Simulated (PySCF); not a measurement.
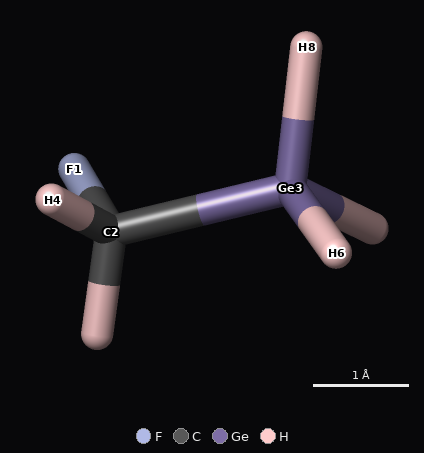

The starting structure (stick view, seen at a tilt; atoms are numbered from 1 in the order of the input). Sticks mark near contacts.

**Run report: CH5FGe, geometry relaxation**

The run: geometry relaxation of CH5FGe, SMILES F[CH2][GeH3]. Method and program: PBE0-D3(BJ)/def2-SVP geometry optimisation, gas phase (PySCF 2.14.0).

## The program's output
```
step   0  E = -2217.15285422  max force = 0.021249
step   1  E = -2217.15611424  max force = 0.004093
step   2  E = -2217.15629147  max force = 0.000502
step   3  E = -2217.15629690  max force = 0.000167
optimisation converged
```

## Trajectory as extended XYZ (Å, eV, eV/Å), 4 frames, from step=0 to step=3
```
8
Properties=species:S:1:pos:R:3:forces:R:3 step=0 energy=-60331.80218
F    -1.4763    0.8814    0.8043   -0.3450   0.7280   0.5833
C    -1.0204   -0.0659   -0.0571    0.4818   0.6339  -0.3140
Ge    0.9446   -0.0074   -0.0204   -0.4298   0.0032   0.0719
H    -1.3864   -1.0147    0.2854   -0.2941  -1.0927   0.0978
H    -1.4268    0.1515   -1.0552    0.0521  -0.1510  -0.1994
H     1.5091   -1.0418   -0.9328    0.3311  -0.6985  -0.6196
H     1.4502    1.3368   -0.4460    0.1250   0.7226  -0.2581
H     1.4611   -0.2591    1.3693    0.0789  -0.1454   0.6381
8
Properties=species:S:1:pos:R:3:forces:R:3 step=1 energy=-60331.89089
F    -1.3404    1.0977    0.9973    0.0704  -0.1296  -0.1403
C    -0.8660    0.1447    0.1196   -0.0759  -0.1689   0.1424
Ge    1.1062    0.1941    0.0912    0.1630   0.0185   0.0138
H    -1.2149   -0.8581    0.4442    0.0538   0.2105  -0.0483
H    -1.2773    0.3311   -0.8867   -0.0159   0.0454   0.0058
H     1.6546   -0.8909   -0.8763   -0.1095   0.1520   0.1288
H     1.5818    1.5923   -0.3698   -0.0537  -0.1484   0.0394
H     1.6246   -0.0754    1.5229   -0.0322   0.0205  -0.1416
8
Properties=species:S:1:pos:R:3:forces:R:3 step=2 energy=-60331.89571
F    -1.3377    1.0906    0.9923   -0.0049   0.0023   0.0047
C    -0.8628    0.1396    0.1189   -0.0198  -0.0258   0.0223
Ge    1.1073    0.1967    0.0956    0.0177   0.0056   0.0061
H    -1.2127   -0.8565    0.4420    0.0054   0.0157  -0.0113
H    -1.2744    0.3319   -0.8864    0.0121   0.0021  -0.0120
H     1.6414   -0.8791   -0.8690   -0.0067  -0.0033  -0.0076
H     1.5761    1.5859   -0.3664   -0.0072   0.0048  -0.0030
H     1.6313   -0.0736    1.5154    0.0034  -0.0014   0.0007
8
Properties=species:S:1:pos:R:3:forces:R:3 step=3 energy=-60331.89586
F    -1.3398    1.0881    0.9937   -0.0049  -0.0029   0.0004
C    -0.8626    0.1383    0.1202   -0.0016  -0.0005   0.0086
Ge    1.1078    0.1978    0.0966    0.0033   0.0017   0.0040
H    -1.2122   -0.8581    0.4406   -0.0022  -0.0023  -0.0026
H    -1.2710    0.3317   -0.8865    0.0064   0.0021  -0.0027
H     1.6388   -0.8770   -0.8708   -0.0015  -0.0021  -0.0061
H     1.5724    1.5881   -0.3663   -0.0031   0.0046  -0.0015
H     1.6351   -0.0733    1.5150    0.0037  -0.0007  -0.0001
```

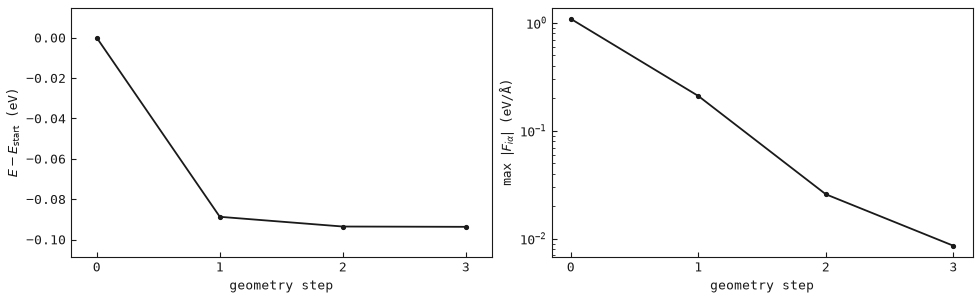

Progress of the relaxation, step by step (steps are counted from 0).

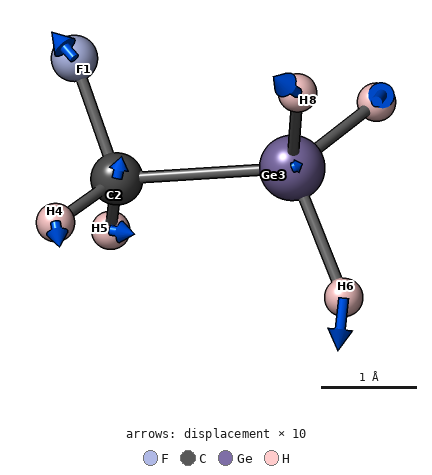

The starting structure with the displacements as blue arrows, magnified 10 times (ball-and-stick view, seen at a tilt). The two geometries are laid on each other by the best rigid fit. After 3 geometry steps the energy has fallen by 0.094 eV. The largest force component goes from 1.1 to 0.0086 eV/Å. The atom that moves furthest after the best rigid fit is H6 (0.058 Å). By element the largest moves are H 0.058 Å, F 0.041 Å, C 0.025 Å, Ge 0.013 Å. Among the contacts that change: Ge3–H6 1.490 → 1.540 Å, Ge3–H7 1.498 → 1.537 Å, C2–H4 1.073 → 1.103 Å, F1–C2 1.359 → 1.376 Å. Among the angles that change: H7–Ge3–H8 107.3° → 109.5°. (Atoms are counted from 1 in the order of the input.)

This output came from the following input.

## The input
```
{"job": {"xc": "PBE0", "basis": "def2-SVP", "d3": "d3bj", "grid": 1, "shake": 0.01, "kind": "geom"}, "charge": 0, "multiplicity": 1}
F     -1.476290     0.881430     0.804310
C     -1.020430    -0.065900    -0.057120
Ge     0.944650    -0.007380    -0.020430
H     -1.386420    -1.014690     0.285450
H     -1.426800     0.151500    -1.055230
H      1.509120    -1.041790    -0.932830
H      1.450220     1.336820    -0.445960
H      1.461090    -0.259130     1.369340
```

The first line tells a small driver script what to run in PySCF; the rest is the geometry in Å.

Launch command:
```bash
OMP_NUM_THREADS=1 python <driver script> task.json out
```

## Key numbers

- outcome: converged
- total energy: −2217.156297 hartree
- dipole moment: 1.53 D
- point group: Cs
- hardware: 1 CPU thread, shared host
- wall time: 6.3 s
- peak memory: 0.37 GiB

Hardware used: one thread of Intel Xeon 6975P-C. The machine was shared with other jobs.
